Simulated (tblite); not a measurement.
# GeNH$_{2}$Cl: geometry relaxation

GeNH$_{2}$Cl, SMILES [NH2][Ge][Cl], computed with GFN2-xTB, R-SCC (tblite 0.8.0).

The geometry comes from this level: GFN2-xTB.

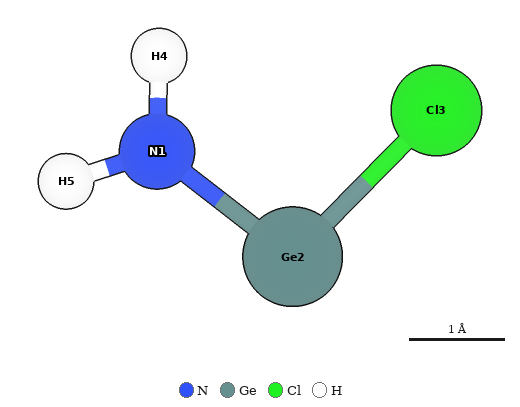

*The starting structure (ball-and-stick view, seen on its broad side; atoms are numbered from 1 in the order of the input). Sticks mark near contacts.*

## Input (job.py)
```python
import json
import numpy as np
from tblite.interface import Calculator
from tblite.interface import symbols_to_numbers
from scipy.optimize import minimize

symbols = list(map(str, np.loadtxt("input.xyz", skiprows=2, usecols=0, dtype=str, ndmin=1)))
numbers = np.array(symbols_to_numbers(symbols))
positions = np.loadtxt("input.xyz", skiprows=2, usecols=(1, 2, 3), ndmin=2) / 0.529177210903

calculator = Calculator("GFN2-xTB", numbers, positions, charge=0, uhf=0)
calculator.set("verbosity", 0)
calculator.set("accuracy", 0.01)
last, frames, energies, grads = [None], [], [], []

def fun(x):
    calculator.update(x.reshape(-1, 3))
    last[0] = calculator.singlepoint(last[0])
    return float(last[0].get('energy')), last[0].get('gradient').ravel()

def show(x):
    e, g = fun(x)
    frames.append(x.reshape(-1, 3).tolist())
    energies.append(e)
    grads.append(g.reshape(-1, 3).tolist())
    print(f"{len(energies) - 1:4d} {e:16.9f} {np.abs(g).max():12.3e} {np.linalg.norm(g):12.3e}")

print("step      energy/Eh       max grad     grad norm")
show(positions.ravel())
opt = minimize(fun, positions.ravel(), jac=True, method="BFGS", callback=show, options={"gtol": 3e-05, "maxiter": 500})
print("converged:", opt.success, "-", opt.message)
fun(opt.x)
sp = last[0]
final = opt.x.reshape(-1, 3)
print("final geometry (angstrom)")
for s, p in zip(symbols, final * 0.529177210903):
    print(f"{s:<2} {p[0]:12.6f} {p[1]:12.6f} {p[2]:12.6f}")
print(f"total energy: {sp.get('energy') * 627.5095:.8f} kcal/mol")
eps = np.atleast_2d(sp.get("orbital-energies")) * 27.211386
occ = np.atleast_2d(sp.get("orbital-occupations"))
filled = occ.sum(axis=0) if eps.shape[0] == 1 else occ[0]
homo = np.nonzero(filled > 0.5)[0].max()
print("  MO   occupation   energy/eV")
for i in range(max(0, homo - 4), min(eps.shape[1], homo + 5)):
    print(f"{i + 1:4d} {filled[i]:10.4f} {eps[0, i]:12.4f}")
mu = sp.get("dipole") * 2.541746
print(f"Dipole moment: {np.linalg.norm(mu):.4f} D, components " + " ".join(f"{c:.4f}" for c in mu))
q = sp.get("charges")
print("Charges:", " ".join(f"{s}{i + 1}={c:+.4f}" for i, (s, c) in enumerate(zip(symbols, q))))
out = {k: np.asarray(sp.get(k)).tolist() for k in ("energy", "gradient", "charges", "dipole", "orbital-energies", "orbital-occupations")}
out.update(symbols=symbols, positions=(positions * 0.529177210903).tolist(), final=final.tolist(), frames=frames, step_energies=energies, grads=grads, success=bool(opt.success))
json.dump(out, open("results.json", "w"))
```

## File input.xyz
```
5

N     -0.511550     0.292580    -0.352280
Ge    -0.097030    -1.208220     0.576520
Cl     1.931110    -0.626710     1.071070
H      0.088470     1.088950    -0.514930
H     -1.411000     0.453410    -0.780370
```

Hardware: 1 thread of Intel Xeon @ 2.70GHz, 189 GiB of memory available, shared host.

Launched with:
```bash
python job.py
```

## What the program printed
```
step      energy/Eh       max grad     grad norm
   0    -10.508823830    3.967e-04    7.530e-04
   1    -10.508824216    1.536e-04    3.663e-04
   2    -10.508824417    2.506e-04    3.635e-04
   3    -10.508824738    3.268e-04    5.212e-04
   4    -10.508825242    3.373e-04    6.618e-04
   5    -10.508825859    2.741e-04    6.232e-04
   6    -10.508826219    2.187e-04    4.294e-04
   7    -10.508826470    1.665e-04    3.176e-04
   8    -10.508826626    1.571e-04    3.079e-04
   9    -10.508826736    1.338e-04    2.426e-04
  10    -10.508826796    7.447e-05    1.651e-04
  11    -10.508826840    7.777e-05    1.663e-04
  12    -10.508826897    1.506e-04    2.249e-04
  13    -10.508826976    1.916e-04    2.645e-04
  14    -10.508827051    1.560e-04    2.118e-04
  15    -10.508827094    7.326e-05    1.299e-04
  16    -10.508827119    5.749e-05    1.196e-04
  17    -10.508827144    7.235e-05    1.411e-04
  18    -10.508827170    6.471e-05    1.294e-04
  19    -10.508827184    3.768e-05    7.064e-05
  20    -10.508827189    1.350e-05    3.498e-05
converged: True - Optimization terminated successfully.
final geometry (angstrom)
N     -0.513533     0.292647    -0.348637
Ge    -0.097876    -1.210732     0.575615
Cl     1.928888    -0.621551     1.068274
H      0.092094     1.083893    -0.513530
H     -1.409572     0.455753    -0.781713
total energy: -6594.38889475 kcal/mol
  MO   occupation   energy/eV
   5     2.0000     -12.4264
   6     2.0000     -11.4419
   7     2.0000     -11.2642
   8     2.0000     -10.8743
   9     2.0000     -10.8572
  10     0.0000      -6.4908
  11     0.0000      -4.0757
  12     0.0000      -2.8189
  13     0.0000       0.9228
Dipole moment: 3.2476 D, components -3.0253 -0.0026 -1.1810
Charges: N1=-0.3951 Ge2=+0.3203 Cl3=-0.2615 H4=+0.1761 H5=+0.1601
```

## Trajectory as extended XYZ (Å, eV, eV/Å), 21 frames, from step=0 to step=20
```
5
Properties=species:S:1:pos:R:3:forces:R:3 step=0 energy=-285.95966
N    -0.5115    0.2926   -0.3523   -0.0124   0.0204  -0.0032
Ge   -0.0970   -1.2082    0.5765   -0.0051  -0.0123   0.0003
Cl    1.9311   -0.6267    1.0711   -0.0003   0.0085  -0.0035
H     0.0885    1.0890   -0.5149   -0.0024  -0.0142   0.0005
H    -1.4110    0.4534   -0.7804    0.0202  -0.0024   0.0059
5
Properties=species:S:1:pos:R:3:forces:R:3 step=1 energy=-285.95968
N    -0.5117    0.2928   -0.3523   -0.0030   0.0055   0.0076
Ge   -0.0971   -1.2084    0.5765   -0.0047  -0.0070  -0.0021
Cl    1.9311   -0.6266    1.0710   -0.0015   0.0079  -0.0037
H     0.0885    1.0888   -0.5149    0.0025  -0.0070  -0.0011
H    -1.4108    0.4534   -0.7803    0.0068   0.0006  -0.0007
5
Properties=species:S:1:pos:R:3:forces:R:3 step=2 energy=-285.95968
N    -0.5118    0.2929   -0.3522    0.0009  -0.0033   0.0129
Ge   -0.0972   -1.2085    0.5765   -0.0035  -0.0035  -0.0032
Cl    1.9311   -0.6265    1.0710   -0.0028   0.0071  -0.0038
H     0.0885    1.0886   -0.5149    0.0058  -0.0025  -0.0018
H    -1.4106    0.4534   -0.7803   -0.0004   0.0022  -0.0041
5
Properties=species:S:1:pos:R:3:forces:R:3 step=3 energy=-285.95969
N    -0.5119    0.2931   -0.3518    0.0042  -0.0113   0.0168
Ge   -0.0974   -1.2088    0.5764   -0.0007   0.0008  -0.0039
Cl    1.9310   -0.6261    1.0708   -0.0050   0.0055  -0.0040
H     0.0886    1.0884   -0.5150    0.0089   0.0015  -0.0019
H    -1.4104    0.4534   -0.7804   -0.0074   0.0035  -0.0070
5
Properties=species:S:1:pos:R:3:forces:R:3 step=4 energy=-285.95970
N    -0.5121    0.2933   -0.3510    0.0058  -0.0164   0.0174
Ge   -0.0977   -1.2092    0.5762    0.0040   0.0053  -0.0036
Cl    1.9308   -0.6255    1.0705   -0.0081   0.0030  -0.0040
H     0.0890    1.0879   -0.5151    0.0112   0.0039  -0.0010
H    -1.4100    0.4535   -0.7805   -0.0131   0.0041  -0.0087
5
Properties=species:S:1:pos:R:3:forces:R:3 step=5 energy=-285.95972
N    -0.5123    0.2935   -0.3497    0.0038  -0.0141   0.0111
Ge   -0.0981   -1.2099    0.5758    0.0100   0.0086  -0.0016
Cl    1.9304   -0.6245    1.0699   -0.0109  -0.0003  -0.0036
H     0.0896    1.0872   -0.5152    0.0109   0.0024   0.0015
H    -1.4095    0.4537   -0.7808   -0.0138   0.0033  -0.0073
5
Properties=species:S:1:pos:R:3:forces:R:3 step=6 energy=-285.95973
N    -0.5125    0.2936   -0.3488   -0.0005  -0.0056   0.0024
Ge   -0.0982   -1.2103    0.5756    0.0112   0.0073   0.0004
Cl    1.9300   -0.6238    1.0695   -0.0100  -0.0014  -0.0029
H     0.0901    1.0867   -0.5153    0.0076  -0.0019   0.0036
H    -1.4093    0.4538   -0.7811   -0.0084   0.0017  -0.0035
5
Properties=species:S:1:pos:R:3:forces:R:3 step=7 energy=-285.95974
N    -0.5127    0.2936   -0.3482   -0.0044   0.0032  -0.0053
Ge   -0.0982   -1.2104    0.5755    0.0086   0.0035   0.0017
Cl    1.9296   -0.6235    1.0693   -0.0063  -0.0008  -0.0018
H     0.0905    1.0864   -0.5153    0.0036  -0.0061   0.0049
H    -1.4093    0.4539   -0.7812   -0.0014   0.0002   0.0004
5
Properties=species:S:1:pos:R:3:forces:R:3 step=8 energy=-285.95974
N    -0.5128    0.2936   -0.3480   -0.0055   0.0065  -0.0081
Ge   -0.0980   -1.2104    0.5755    0.0040   0.0003   0.0018
Cl    1.9293   -0.6233    1.0691   -0.0019   0.0005  -0.0008
H     0.0907    1.0861   -0.5152    0.0011  -0.0073   0.0049
H    -1.4093    0.4540   -0.7813    0.0023   0.0000   0.0022
5
Properties=species:S:1:pos:R:3:forces:R:3 step=9 energy=-285.95974
N    -0.5129    0.2936   -0.3480   -0.0040   0.0046  -0.0069
Ge   -0.0978   -1.2103    0.5755   -0.0007  -0.0014   0.0009
Cl    1.9290   -0.6232    1.0690    0.0021   0.0019   0.0001
H     0.0910    1.0859   -0.5151    0.0003  -0.0058   0.0040
H    -1.4094    0.4541   -0.7814    0.0023   0.0008   0.0019
5
Properties=species:S:1:pos:R:3:forces:R:3 step=10 energy=-285.95974
N    -0.5130    0.2937   -0.3480   -0.0016   0.0001  -0.0038
Ge   -0.0977   -1.2103    0.5755   -0.0031  -0.0013   0.0000
Cl    1.9289   -0.6231    1.0689    0.0038   0.0024   0.0004
H     0.0911    1.0857   -0.5149    0.0008  -0.0032   0.0029
H    -1.4094    0.4541   -0.7814    0.0001   0.0019   0.0005
5
Properties=species:S:1:pos:R:3:forces:R:3 step=11 energy=-285.95975
N    -0.5131    0.2937   -0.3480    0.0005  -0.0040  -0.0010
Ge   -0.0977   -1.2103    0.5755   -0.0036  -0.0005  -0.0006
Cl    1.9289   -0.6230    1.0688    0.0039   0.0024   0.0005
H     0.0912    1.0855   -0.5148    0.0014  -0.0008   0.0020
H    -1.4094    0.4542   -0.7814   -0.0022   0.0029  -0.0009
5
Properties=species:S:1:pos:R:3:forces:R:3 step=12 energy=-285.95975
N    -0.5132    0.2937   -0.3480    0.0025  -0.0077   0.0016
Ge   -0.0977   -1.2104    0.5754   -0.0031   0.0006  -0.0008
Cl    1.9289   -0.6228    1.0688    0.0030   0.0020   0.0003
H     0.0914    1.0852   -0.5147    0.0017   0.0014   0.0011
H    -1.4094    0.4543   -0.7815   -0.0041   0.0038  -0.0021
5
Properties=species:S:1:pos:R:3:forces:R:3 step=13 energy=-285.95975
N    -0.5134    0.2936   -0.3481    0.0039  -0.0098   0.0034
Ge   -0.0978   -1.2105    0.5754   -0.0015   0.0013  -0.0006
Cl    1.9289   -0.6224    1.0686    0.0009   0.0013  -0.0002
H     0.0917    1.0848   -0.5143    0.0011   0.0029   0.0001
H    -1.4095    0.4545   -0.7816   -0.0044   0.0044  -0.0027
5
Properties=species:S:1:pos:R:3:forces:R:3 step=14 energy=-285.95975
N    -0.5135    0.2934   -0.3482    0.0034  -0.0080   0.0027
Ge   -0.0979   -1.2105    0.5754    0.0006   0.0008   0.0004
Cl    1.9290   -0.6221    1.0686   -0.0013   0.0006  -0.0007
H     0.0920    1.0844   -0.5140   -0.0006   0.0025  -0.0005
H    -1.4096    0.4548   -0.7816   -0.0021   0.0041  -0.0018
5
Properties=species:S:1:pos:R:3:forces:R:3 step=15 energy=-285.95975
N    -0.5136    0.2932   -0.3483    0.0018  -0.0038   0.0004
Ge   -0.0979   -1.2105    0.5754    0.0016  -0.0005   0.0013
Cl    1.9291   -0.6220    1.0685   -0.0024   0.0003  -0.0010
H     0.0921    1.0842   -0.5138   -0.0021   0.0009  -0.0005
H    -1.4097    0.4551   -0.7817    0.0010   0.0031  -0.0002
5
Properties=species:S:1:pos:R:3:forces:R:3 step=16 energy=-285.95975
N    -0.5136    0.2930   -0.3484    0.0004  -0.0003  -0.0015
Ge   -0.0979   -1.2105    0.5754    0.0016  -0.0016   0.0018
Cl    1.9291   -0.6219    1.0685   -0.0023   0.0004  -0.0010
H     0.0921    1.0842   -0.5138   -0.0026  -0.0005  -0.0001
H    -1.4097    0.4552   -0.7817    0.0030   0.0020   0.0009
5
Properties=species:S:1:pos:R:3:forces:R:3 step=17 energy=-285.95975
N    -0.5135    0.2929   -0.3485   -0.0007   0.0024  -0.0029
Ge   -0.0979   -1.2105    0.5755    0.0011  -0.0023   0.0018
Cl    1.9291   -0.6218    1.0684   -0.0018   0.0005  -0.0009
H     0.0921    1.0841   -0.5137   -0.0023  -0.0014   0.0002
H    -1.4097    0.4553   -0.7817    0.0037   0.0008   0.0017
5
Properties=species:S:1:pos:R:3:forces:R:3 step=18 energy=-285.95975
N    -0.5135    0.2927   -0.3486   -0.0009   0.0033  -0.0030
Ge   -0.0979   -1.2106    0.5756    0.0002  -0.0022   0.0013
Cl    1.9290   -0.6217    1.0684   -0.0009   0.0006  -0.0006
H     0.0921    1.0840   -0.5136   -0.0012  -0.0013   0.0005
H    -1.4097    0.4556   -0.7817    0.0029  -0.0004   0.0018
5
Properties=species:S:1:pos:R:3:forces:R:3 step=19 energy=-285.95976
N    -0.5135    0.2927   -0.3486   -0.0002   0.0019  -0.0018
Ge   -0.0979   -1.2107    0.5756   -0.0005  -0.0013   0.0006
Cl    1.9289   -0.6216    1.0683   -0.0004   0.0006  -0.0004
H     0.0921    1.0839   -0.5136    0.0001  -0.0003   0.0004
H    -1.4096    0.4557   -0.7817    0.0010  -0.0009   0.0012
5
Properties=species:S:1:pos:R:3:forces:R:3 step=20 energy=-285.95976
N    -0.5135    0.2927   -0.3486    0.0005   0.0003  -0.0006
Ge   -0.0979   -1.2107    0.5756   -0.0006  -0.0004   0.0001
Cl    1.9289   -0.6216    1.0683   -0.0004   0.0004  -0.0003
H     0.0921    1.0839   -0.5135    0.0007   0.0004   0.0003
H    -1.4096    0.4557   -0.7817   -0.0002  -0.0007   0.0006
```

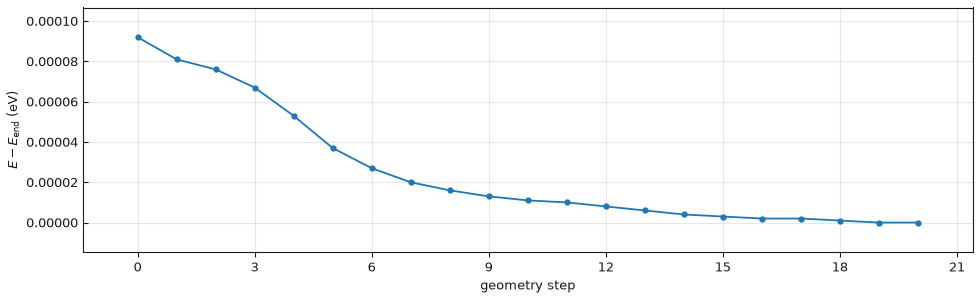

*Progress of the relaxation, step by step (steps are counted from 0).*

The energy falls by next to nothing (0.0 eV) in 20 geometry steps. The largest force component goes from 0.02 to 0.00069 eV/Å. The largest moves after the best rigid fit, 0.006 Å, are those of Cl3 and H4. By element the largest moves are H 0.006 Å, Cl 0.006 Å, N 0.004 Å, Ge 0.003 Å. (Atoms are counted from 1 in the order of the input.)

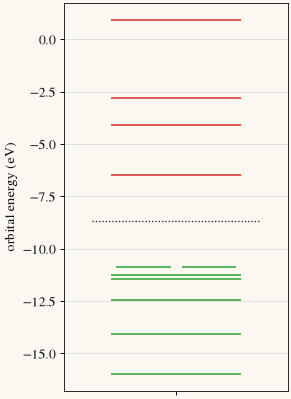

*Orbital energies near the frontier; the dotted line parts filled from empty levels, and levels within 0.02 eV of each other stand side by side.*

Highest filled −10.86 eV, lowest empty −6.49 eV, 4.37 eV apart.

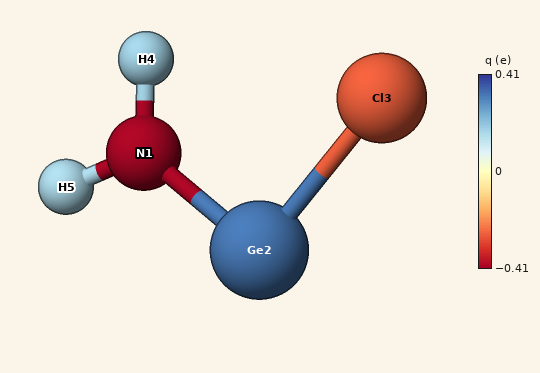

*Mulliken charges, as the colour of each atom (ball-and-stick view, seen at a tilt; atoms are numbered from 1 in the order of the input).*

By element: N −0.40, Ge +0.32, Cl −0.26 and H +0.16 to +0.18 e.

## Summary

```csv
quantity,value
outcome,converged
total energy,−10.508827 hartree
basis functions,24
largest force,0.001 eV/Å
HOMO,−10.86 eV
LUMO,−6.49 eV
dipole moment,3.25 D
wall time,1 s
peak memory,0.081 GiB
```
